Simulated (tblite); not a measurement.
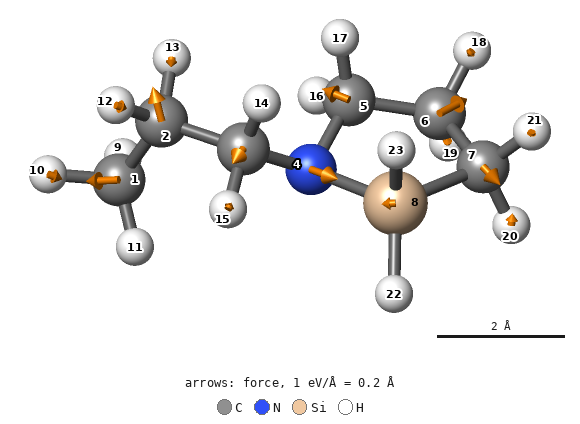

Starting geometry of C$_{6}$H$_{15}$NSi with the computed forces as orange arrows. The picture is a ball-and-stick view, seen from a free direction.

Computed with tblite 0.8.0, GFN2-xTB geometry optimisation, gas phase. 

What follows when this structure is relaxed?

It isn't relaxed: the largest force vector, on a C atom, is 3.44 eV/Å. The final displacements have little in common with the starting forces (cosine between the two patterns 0.11). An H atom moves most after the best rigid fit: 1.88 Å. By element the largest moves are H 1.88 Å, N 0.76 Å, C 0.70 Å, Si 0.45 Å. Among the contacts that change: N–Si 1.818 → 1.711 Å, C–C 1.465 → 1.526 Å, C–Si 1.849 → 1.898 Å, C–C 1.489 → 1.535 Å. Among the angles between lasting bonds that change: C–N–Si 103.6° → 127.1°, C–N–Si 102.8° → 114.7°, Si–C–H 106.3° → 114.7°. Among other motions, torsion angles change about C–C by about 40°, C–Si by about 35°, C–C by about 35°. After 158 geometry steps the energy has fallen by 1.350 eV. The run took 3.1 s on 1 thread of Intel(R) Xeon(R) Processor @ 2.70GHz, on a shared host.
